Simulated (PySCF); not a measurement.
# Geometry relaxation of CF₂O (charge +1)

The run: geometry relaxation of CF₂O, charge +1, multiplicity 2. Method and program: BP86/def2-SVP, UKS (PySCF 2.14.0).

The atoms were displaced at random from an optimised geometry. The geometry is that of the parent species in another charge or spin state. Figures and captions count atoms from 1; the log counts them from 0 in places.

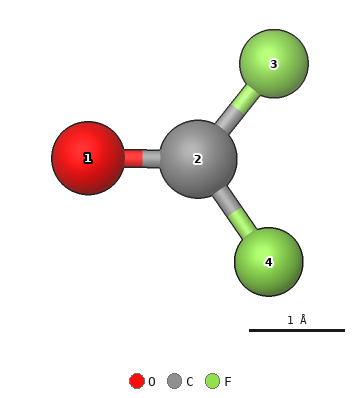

Figure 1. The input geometry (ball-and-stick view, seen on its broad side; atoms are numbered from 1 in the order of the input).

Input file (input.py)
```python
from pyscf import gto, dft, symm
from pyscf.hessian import thermo
from pyscf.geomopt.geometric_solver import kernel as optimise

system = gto.M(
    atom=[
    ('O', (-1.229963, -0.166413, 0.115460)),
    ('C', (-0.083296, -0.022238, 0.034639)),
    ('F', (0.845991, -0.834505, 0.398539)),
    ('F', (0.498827, 0.980055, -0.592170)),
],
    max_memory=1860,
    charge=1,
    verbose=3,
    spin=1,
    basis='def2-svp',
)

mf = dft.UKS(system)
mf.xc = 'bp86'
mf.conv_tol = 1e-10
mf.grids.level = 4
mf = mf.newton()
converged, mol_eq = optimise(mf, maxsteps=80)
print('converged:', converged)
print(mol_eq.tostring())

mf.reset(mol_eq)
system = mol_eq
mf.kernel()
energy = mf.e_tot
print('Final energy', energy)
hess = mf.Hessian().kernel()
modes = thermo.harmonic_analysis(system, hess)
thermo.dump_normal_mode(system, modes)
symm.geom.TOLERANCE = 1e-3  # for the symmetry number
th = thermo.thermo(mf, modes['freq_au'], 298.15, 101325)
thermo.dump_thermo(system, th)
```

Run on 1 thread of Arm Neoverse N1, 24 GiB of memory available, shared host.

Run as:
```bash
OMP_NUM_THREADS=1 python input.py
```

The program's output
```
#|     Arguments passed to driver run_optimizer():      |#
customengine              <pyscf.geomopt.geometric_solver.PySCFEngine object>
maxiter                   80
----------------------------------------------------------
Custom engine selected.
Bonds will be generated from interatomic distances less than 1.20 times sum of covalent radii
12 internal coordinates being used (instead of 12 Cartesians)
Internal coordinate system (atoms numbered from 1):
Distance 1-2
Distance 2-3
Distance 2-4
Angle 1-2-4
Angle 3-2-4
Out-of-Plane 2-1-3-4
Translation-X 1-4
Translation-Y 1-4
Translation-Z 1-4
Rotation-A 1-4
Rotation-B 1-4
Rotation-C 1-4
<class 'geometric.internal.Distance'> : 3
<class 'geometric.internal.Angle'> : 2
<class 'geometric.internal.OutOfPlane'> : 1
<class 'geometric.internal.TranslationX'> : 1
<class 'geometric.internal.TranslationY'> : 1
<class 'geometric.internal.TranslationZ'> : 1
<class 'geometric.internal.RotationA'> : 1
<class 'geometric.internal.RotationB'> : 1
<class 'geometric.internal.RotationC'> : 1
> ===== Optimization Info: ====
> Job type: Energy minimization
> Maximum number of optimization cycles: 80
> Initial / maximum trust radius (Angstrom): 0.100 / 0.300
> Convergence Criteria:
> Will converge when all 5 criteria are reached:
>  |Delta-E| < 1.00e-06
>  RMS-Grad  < 3.00e-04
>  Max-Grad  < 4.50e-04
>  RMS-Disp  < 1.20e-03
>  Max-Disp  < 1.80e-03
> === End Optimization Info ===

Geometry optimization cycle 1
Cartesian coordinates (Angstrom)
 Atom        New coordinates             dX        dY        dZ
   O  -1.229963  -0.166413   0.115460    0.000000  0.000000  0.000000
   C  -0.083296  -0.022238   0.034639    0.000000  0.000000  0.000000
   F   0.845991  -0.834505   0.398539    0.000000  0.000000 -0.000000
   F   0.498827   0.980055  -0.592170    0.000000 -0.000000  0.000000

WARN: Mole.unit (angstrom) is changed to Bohr

WARN: HOMO -0.404408173490267 >= LUMO -0.404408173490267

converged SCF energy = -312.296239637935  <S^2> = 0.75296009  2S+1 = 2.0029579
--------------- SecondOrderUKS_Scanner gradients ---------------
         x                y                z
0 O     0.1274572795     0.0139607391    -0.0137918535
1 C    -0.1791709486    -0.0271908723     0.0356014244
2 F     0.0210195208     0.0104764532    -0.0127153584
3 F     0.0306957471     0.0027578672    -0.0090981156
----------------------------------------------
cycle 1: E = -312.296239638  dE = -312.296  norm(grad) = 0.229097
Step    0 : Gradient = 1.145e-01/1.847e-01 (rms/max) Energy = -312.2962396379
Hessian Eigenvalues: 4.50000e-02 5.00000e-02 5.00000e-02 ... 6.25065e-01 7.10057e-01 1.28769e+00

Geometry optimization cycle 2
Cartesian coordinates (Angstrom)
 Atom        New coordinates             dX        dY        dZ
   O  -1.195820  -0.195013   0.162151    0.034143 -0.028600  0.046691
   C  -0.019025  -0.016996  -0.056190    0.064271  0.005242 -0.090829
   F   0.773085  -0.886448   0.456836   -0.072906 -0.051943  0.058297
   F   0.473279   1.055252  -0.606232   -0.025548  0.075197 -0.014062
converged SCF energy = -312.310590194874  <S^2> = 0.7530386  2S+1 = 2.0030363
--------------- SecondOrderUKS_Scanner gradients ---------------
         x                y                z
0 O     0.0619192932     0.0035318739     0.0002482819
1 C    -0.0784893814    -0.0325456852    -0.0010178895
2 F    -0.0008550759    -0.0057945419     0.0113790270
3 F     0.0174023204     0.0348084323    -0.0106240947
----------------------------------------------
cycle 2: E = -312.310590195  dE = -0.0143506  norm(grad) = 0.113395
Step    1 : Displace = 9.286e-02/1.114e-01 (rms/max) Trust = 1.000e-01 (=) Grad = 5.670e-02/8.498e-02 (rms/max) E (change) = -312.3105901949 (-1.435e-02) Quality = 0.908
Hessian Eigenvalues: 5.00000e-02 5.00000e-02 5.00000e-02 ... 6.16353e-01 7.07691e-01 9.10623e-01

Geometry optimization cycle 3
Cartesian coordinates (Angstrom)
 Atom        New coordinates             dX        dY        dZ
   O  -1.169665  -0.251179   0.092999    0.026155 -0.056166 -0.069152
   C   0.056933   0.113638   0.112032    0.075958  0.130635  0.168222
   F   0.712693  -0.936977   0.412348   -0.060392 -0.050529 -0.044488
   F   0.432283   1.031227  -0.660251   -0.040997 -0.024025 -0.054019
converged SCF energy = -312.2928999349  <S^2> = 0.75429857  2S+1 = 2.004294
--------------- SecondOrderUKS_Scanner gradients ---------------
         x                y                z
0 O     0.0107510459    -0.0264814410    -0.0190255563
1 C     0.0430254725     0.0520901071     0.0617161464
2 F    -0.0365172580    -0.0150994648    -0.0184590869
3 F    -0.0172553946    -0.0105108098    -0.0242332625
----------------------------------------------
cycle 3: E = -312.292899935  dE = 0.0176903  norm(grad) = 0.11158
Step    2 : Displace = 1.348e-01/2.259e-01 (rms/max) Trust = 1.414e-01 (+) Grad = 5.579e-02/9.151e-02 (rms/max) E (change) = -312.2928999349 (+1.769e-02) Quality = -1.421
Rejecting step - quality is lower than -1.0
Hessian Eigenvalues: 5.00000e-02 5.00000e-02 5.00000e-02 ... 6.16353e-01 7.07691e-01 9.10623e-01

Geometry optimization cycle 4
Cartesian coordinates (Angstrom)
 Atom        New coordinates             dX        dY        dZ
   O  -1.224535  -0.187556   0.116165   -0.054870  0.063623  0.023166
   C   0.016292   0.023080   0.026027   -0.040641 -0.090558 -0.086004
   F   0.794800  -0.902576   0.432714    0.082107  0.034401  0.020366
   F   0.445300   1.023821  -0.618095    0.013017 -0.007406  0.042155
converged SCF energy = -312.315577962823  <S^2> = 0.75327109  2S+1 = 2.0032684
--------------- SecondOrderUKS_Scanner gradients ---------------
         x                y                z
0 O     0.0043970584    -0.0049560125    -0.0061408545
1 C    -0.0060783594     0.0174523055     0.0178994277
2 F     0.0029276816    -0.0161891521    -0.0005574981
3 F    -0.0012413198     0.0037034577    -0.0111955722
----------------------------------------------
cycle 4: E = -312.315577963  dE = -0.022678  norm(grad) = 0.0339867
Step    3 : Displace = 6.278e-02/9.799e-02 (rms/max) Trust = 6.742e-02 (x) Grad = 1.699e-02/2.573e-02 (rms/max) E (change) = -312.3155779628 (-4.988e-03) Quality = 0.494
Hessian Eigenvalues: 5.00000e-02 5.00000e-02 5.00000e-02 ... 4.59502e-01 7.16514e-01 8.98807e-01

Geometry optimization cycle 5
Cartesian coordinates (Angstrom)
 Atom        New coordinates             dX        dY        dZ
   O  -1.263922  -0.128007   0.115788   -0.039387  0.059549 -0.000377
   C   0.007074  -0.037971  -0.016475   -0.009217 -0.061051 -0.042503
   F   0.854295  -0.863040   0.432798    0.059495  0.039536  0.000084
   F   0.434492   0.985620  -0.575287   -0.010808 -0.038201  0.042808
converged SCF energy = -312.315189852899  <S^2> = 0.75323862  2S+1 = 2.003236
--------------- SecondOrderUKS_Scanner gradients ---------------
         x                y                z
0 O    -0.0151351418     0.0094372579    -0.0010785411
1 C     0.0071028473     0.0107159362    -0.0162303652
2 F     0.0158046693     0.0022773922     0.0016251478
3 F    -0.0077924790    -0.0224329074     0.0156820617
----------------------------------------------
cycle 5: E = -312.315189853  dE = 0.00038811  norm(grad) = 0.0426087
Step    4 : Displace = 6.927e-02/7.494e-02 (rms/max) Trust = 6.742e-02 (=) Grad = 2.130e-02/2.846e-02 (rms/max) E (change) = -312.3151898529 (+3.881e-04) Quality = -0.089
Hessian Eigenvalues: 5.00000e-02 5.00000e-02 5.00000e-02 ... 5.77397e-01 7.38181e-01 9.09328e-01

Geometry optimization cycle 6
Cartesian coordinates (Angstrom)
 Atom        New coordinates             dX        dY        dZ
   O  -1.242362  -0.159802   0.128747    0.021561 -0.031796  0.012959
   C   0.009487  -0.019755  -0.017566    0.002413  0.018216 -0.001091
   F   0.817301  -0.875200   0.437995   -0.036994 -0.012159  0.005196
   F   0.447710   1.011355  -0.592334    0.013218  0.025735 -0.017047
converged SCF energy = -312.317384558328  <S^2> = 0.75319099  2S+1 = 2.0031884
--------------- SecondOrderUKS_Scanner gradients ---------------
         x                y                z
0 O    -0.0027317628     0.0023031970     0.0007119031
1 C    -0.0008582024    -0.0009881685    -0.0050546968
2 F     0.0039293128     0.0003131114     0.0015652391
3 F    -0.0003575313    -0.0016308070     0.0027725554
----------------------------------------------
cycle 6: E = -312.317384558  dE = -0.00219471  norm(grad) = 0.00830656
Step    5 : Displace = 3.410e-02/4.088e-02 (rms/max) Trust = 3.371e-02 (-) Grad = 4.153e-03/5.221e-03 (rms/max) E (change) = -312.3173845583 (-2.195e-03) Quality = 1.062
Hessian Eigenvalues: 4.99999e-02 5.00000e-02 5.00000e-02 ... 5.91349e-01 7.03098e-01 9.14891e-01

Geometry optimization cycle 7
Cartesian coordinates (Angstrom)
 Atom        New coordinates             dX        dY        dZ
   O  -1.235639  -0.169657   0.128905    0.006722 -0.009854  0.000158
   C   0.012363  -0.009871  -0.010721    0.002876  0.009884  0.006845
   F   0.806328  -0.879580   0.437127   -0.010973 -0.004381 -0.000868
   F   0.449791   1.015785  -0.598265    0.002080  0.004430 -0.005931
converged SCF energy = -312.317519243021  <S^2> = 0.75317781  2S+1 = 2.0031753
--------------- SecondOrderUKS_Scanner gradients ---------------
         x                y                z
0 O     0.0004396513    -0.0001025697    -0.0000763706
1 C     0.0004078863    -0.0001124638     0.0003939671
2 F    -0.0006241147     0.0000389450    -0.0001110820
3 F    -0.0002359802     0.0001766772    -0.0002045779
----------------------------------------------
cycle 7: E = -312.317519243  dE = -0.000134685  norm(grad) = 0.00103731
Step    6 : Displace = 1.110e-02/1.228e-02 (rms/max) Trust = 4.767e-02 (+) Grad = 5.187e-04/6.351e-04 (rms/max) E (change) = -312.3175192430 (-1.347e-04) Quality = 0.921
Hessian Eigenvalues: 4.99982e-02 5.00000e-02 5.00000e-02 ... 5.97960e-01 7.28938e-01 9.13954e-01

Geometry optimization cycle 8
Cartesian coordinates (Angstrom)
 Atom        New coordinates             dX        dY        dZ
   O  -1.236472  -0.168957   0.128871   -0.000833  0.000699 -0.000035
   C   0.011871  -0.010593  -0.011109   -0.000492 -0.000723 -0.000387
   F   0.807604  -0.879002   0.436973    0.001275  0.000579 -0.000154
   F   0.450327   1.015209  -0.597765    0.000536 -0.000576  0.000500
converged SCF energy = -312.317520985663  <S^2> = 0.75317902  2S+1 = 2.0031765
--------------- SecondOrderUKS_Scanner gradients ---------------
         x                y                z
0 O     0.0000523703     0.0000456930    -0.0000161676
1 C    -0.0000443157    -0.0001781854     0.0000678099
2 F    -0.0000210488     0.0000376176    -0.0000084401
3 F    -0.0000008557     0.0000953904    -0.0000418655
----------------------------------------------
cycle 8: E = -312.317520986  dE = -1.74264e-06  norm(grad) = 0.000237036
Step    7 : Displace = 1.104e-03/1.358e-03 (rms/max) Trust = 6.742e-02 (+) Grad = 1.185e-04/1.957e-04 (rms/max) E (change) = -312.3175209857 (-1.743e-06) Quality = 1.027
Hessian Eigenvalues: 4.98758e-02 5.00000e-02 5.00000e-02 ... 5.93843e-01 6.89544e-01 9.13486e-01

Geometry optimization cycle 9
Cartesian coordinates (Angstrom)
 Atom        New coordinates             dX        dY        dZ
   O  -1.236354  -0.169025   0.128868    0.000118 -0.000068 -0.000003
   C   0.012016  -0.010470  -0.011144    0.000145  0.000124 -0.000035
   F   0.807623  -0.879030   0.436954    0.000019 -0.000028 -0.000019
   F   0.450631   1.015159  -0.597765    0.000305 -0.000050 -0.000000
converged SCF energy = -312.317521014495  <S^2> = 0.75317913  2S+1 = 2.0031766
--------------- SecondOrderUKS_Scanner gradients ---------------
         x                y                z
0 O     0.0000095821     0.0000151664    -0.0000055673
1 C     0.0000092697    -0.0000683746     0.0000292106
2 F    -0.0000232591     0.0000285776    -0.0000115226
3 F    -0.0000095076     0.0000251753    -0.0000108101
----------------------------------------------
cycle 9: E = -312.317521014  dE = -2.8832e-08  norm(grad) = 9.10965e-05
```

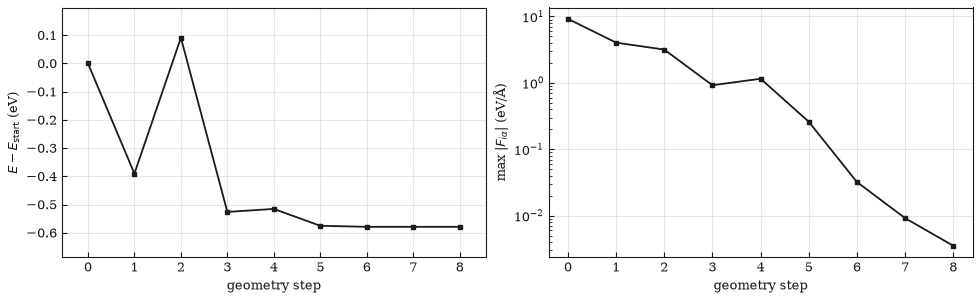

Figure 2. Progress of the relaxation, step by step (steps are counted from 0).

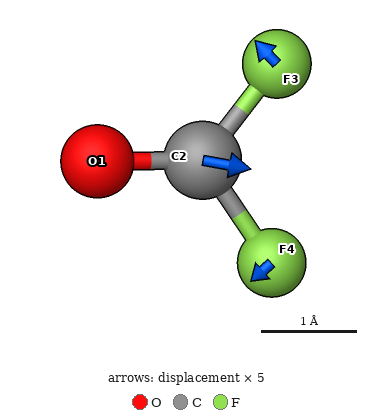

Figure 3. The starting structure with the displacements as blue arrows, magnified 5 times (ball-and-stick view, seen at a tilt). The two geometries are laid on each other by the best rigid fit. Over 8 geometry steps the energy falls by 0.579 eV. Largest force component: 9.2 eV/Å at the start, 0.0035 eV/Å at the end. The atom that moves furthest after the best rigid fit is C2 (0.11 Å). By element the largest moves are C 0.11 Å, F 0.07 Å, O 0.02 Å. Among the contacts that change: O1–C2 1.159 → 1.266 Å, C2–F4 1.318 → 1.260 Å, C2–F3 1.287 → 1.260 Å. Among the angles that change: F3–C2–F4 107.2° → 120.4°, O1–C2–F3 128.1° → 119.8°, O1–C2–F4 124.4° → 119.8°. (Atoms are counted from 1 in the order of the input.)

```
Step    8 : Displace = 1.115e-04/1.334e-04 (rms/max) Trust = 9.534e-02 (+) Grad = 4.555e-05/7.493e-05 (rms/max) E (change) = -312.3175210145 (-2.883e-08) Quality = 0.896
Hessian Eigenvalues: 4.98758e-02 5.00000e-02 5.00000e-02 ... 5.93843e-01 6.89544e-01 9.13486e-01
Converged! =D

converged: True
O          -1.23635356       -0.16902471        0.12886792
C           0.01201615       -0.01046965       -0.01114406
F           0.80762293       -0.87902988        0.43695371
F           0.45063112        1.01515884       -0.59776516

WARN: HOMO -0.381524180061515 >= LUMO -0.381524180061514

converged SCF energy = -312.317521014484  <S^2> = 0.75317921  2S+1 = 2.0031767
Final energy -312.31752101448376
Mode                                 0                   1                   2
Irrep
Freq [cm^-1]                      426.1440            537.3105            718.0000
Reduced mass [au]                  16.4195             17.3633             12.7679
Force const [Dyne/A]                1.7568              2.9535              3.8781
Char temp [K]                     613.1263            773.0702           1033.0421
Normal mode                   x     y     z       x     y     z       x     y     z
       0   O                -0.03  0.14 -0.08    0.11  0.01 -0.01   -0.00 -0.03 -0.06
       1   C                 0.02 -0.09  0.05    0.09  0.01 -0.01    0.01  0.13  0.23
       2   F                 0.11 -0.02  0.01   -0.06 -0.11  0.06   -0.00 -0.03 -0.05
       3   F                -0.09 -0.04  0.03   -0.09  0.09 -0.04   -0.00 -0.03 -0.05
Mode                                 3                   4                   5
Irrep
Freq [cm^-1]                     1012.7759           1492.1071           1541.3645
Reduced mass [au]                  17.8202             13.5726             13.0337
Force const [Dyne/A]               10.7693             17.8038             18.2443
Char temp [K]                    1457.1590           2146.8100           2217.6803
Normal mode                   x     y     z       x     y     z       x     y     z
       0   O                 0.14  0.02 -0.02   -0.00  0.00 -0.00   -0.11 -0.01  0.01
       1   C                 0.02  0.00 -0.00   -0.04  0.21 -0.11    0.24  0.03 -0.03
       2   F                -0.08  0.09 -0.05    0.06 -0.06  0.03   -0.03  0.02 -0.01
       3   F                -0.05 -0.11  0.06   -0.03 -0.07  0.04   -0.02 -0.03  0.02
temperature 298.1500 [K]
pressure 101325.00 [Pa]
Rotational constants [GHz] 12.52564 11.11614 5.88944
Symmetry number 1
Zero-point energy (ZPE) 0.01305 [Eh]   34259.266 [J/mol]
                           tot       elec      trans        rot        vib
Entropy [J/mol/K]       272.726      5.763    160.999     98.270      7.693
Cv [J/mol/K]             41.182      0.000     12.472     12.472     16.239
Cp [J/mol/K]             49.497      0.000     20.786     12.472     16.239
Internal energy [J/mol]                      3718.434   3718.434  35920.221
Internal energy [Eh]   -312.30101  -312.31752
Enthalpy [J/mol]                             6197.391   3718.434  35920.221
Enthalpy [Eh]          -312.30006
Gibbs free energy [J/mol]                  -41804.516 -25580.744  33626.404
Gibbs free energy [Eh] -312.33103
```

Trajectory as extended XYZ (Å, eV, eV/Å), 9 frames, from step=0 to step=8
```
4
Properties=species:S:1:pos:R:3:forces:R:3 step=0 energy=-8498.01360
O    -1.2300   -0.1664    0.1155   -6.5541  -0.7179   0.7092
C    -0.0833   -0.0222    0.0346    9.2133   1.3982  -1.8307
F     0.8460   -0.8345    0.3985   -1.0809  -0.5387   0.6539
F     0.4988    0.9801   -0.5922   -1.5784  -0.1418   0.4678
4
Properties=species:S:1:pos:R:3:forces:R:3 step=1 energy=-8498.40410
O    -1.1958   -0.1950    0.1622   -3.1840  -0.1816  -0.0128
C    -0.0190   -0.0170   -0.0562    4.0361   1.6736   0.0523
F     0.7731   -0.8864    0.4568    0.0440   0.2980  -0.5851
F     0.4733    1.0553   -0.6062   -0.8949  -1.7899   0.5463
4
Properties=species:S:1:pos:R:3:forces:R:3 step=2 energy=-8497.92272
O    -1.1697   -0.2512    0.0930   -0.5528   1.3617   0.9783
C     0.0569    0.1136    0.1120   -2.2125  -2.6786  -3.1736
F     0.7127   -0.9370    0.4123    1.8778   0.7764   0.9492
F     0.4323    1.0312   -0.6603    0.8873   0.5405   1.2461
4
Properties=species:S:1:pos:R:3:forces:R:3 step=3 energy=-8498.53982
O    -1.2245   -0.1876    0.1162   -0.2261   0.2548   0.3158
C     0.0163    0.0231    0.0260    0.3126  -0.8974  -0.9204
F     0.7948   -0.9026    0.4327   -0.1505   0.8325   0.0287
F     0.4453    1.0238   -0.6181    0.0638  -0.1904   0.5757
4
Properties=species:S:1:pos:R:3:forces:R:3 step=4 energy=-8498.52926
O    -1.2639   -0.1280    0.1158    0.7783  -0.4853   0.0555
C     0.0071   -0.0380   -0.0165   -0.3652  -0.5510   0.8346
F     0.8543   -0.8630    0.4328   -0.8127  -0.1171  -0.0836
F     0.4345    0.9856   -0.5753    0.4007   1.1535  -0.8064
4
Properties=species:S:1:pos:R:3:forces:R:3 step=5 energy=-8498.58898
O    -1.2424   -0.1598    0.1287    0.1405  -0.1184  -0.0366
C     0.0095   -0.0198   -0.0176    0.0441   0.0508   0.2599
F     0.8173   -0.8752    0.4380   -0.2021  -0.0161  -0.0805
F     0.4477    1.0114   -0.5923    0.0184   0.0839  -0.1426
4
Properties=species:S:1:pos:R:3:forces:R:3 step=6 energy=-8498.59265
O    -1.2356   -0.1697    0.1289   -0.0226   0.0053   0.0039
C     0.0124   -0.0099   -0.0107   -0.0210   0.0058  -0.0203
F     0.8063   -0.8796    0.4371    0.0321  -0.0020   0.0057
F     0.4498    1.0158   -0.5983    0.0121  -0.0091   0.0105
4
Properties=species:S:1:pos:R:3:forces:R:3 step=7 energy=-8498.59269
O    -1.2365   -0.1690    0.1289   -0.0027  -0.0024   0.0008
C     0.0119   -0.0106   -0.0111    0.0023   0.0092  -0.0035
F     0.8076   -0.8790    0.4370    0.0011  -0.0019   0.0004
F     0.4503    1.0152   -0.5978    0.0000  -0.0049   0.0022
4
Properties=species:S:1:pos:R:3:forces:R:3 step=8 energy=-8498.59270
O    -1.2364   -0.1690    0.1289   -0.0005  -0.0008   0.0003
C     0.0120   -0.0105   -0.0111   -0.0005   0.0035  -0.0015
F     0.8076   -0.8790    0.4370    0.0012  -0.0015   0.0006
F     0.4506    1.0152   -0.5978    0.0005  -0.0013   0.0006
```

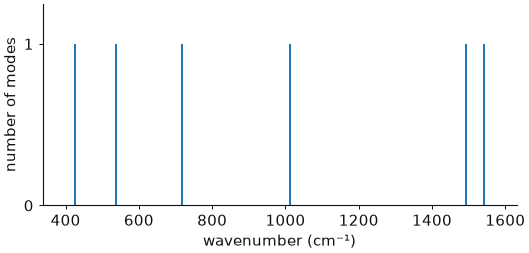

Figure 4. Harmonic vibrational wavenumbers from the force constants; neighbouring modes closer than 5 cm⁻¹ are counted in one stick. 6 modes from 426 to 1541 cm⁻¹, none imaginary.

Key numbers

- outcome: converged
- total energy: −312.317521 hartree
- basis functions: 56
- ⟨S²⟩: 0.753
- zero-point energy: 0.013049 hartree
- wavenumbers, lowest and highest: 426 and 1541 cm⁻¹
- wall time: 4.9 min
- peak memory: 0.98 GiB

Notes

The record of the run, not the program, notes: dipole of an ion depends on the origin.
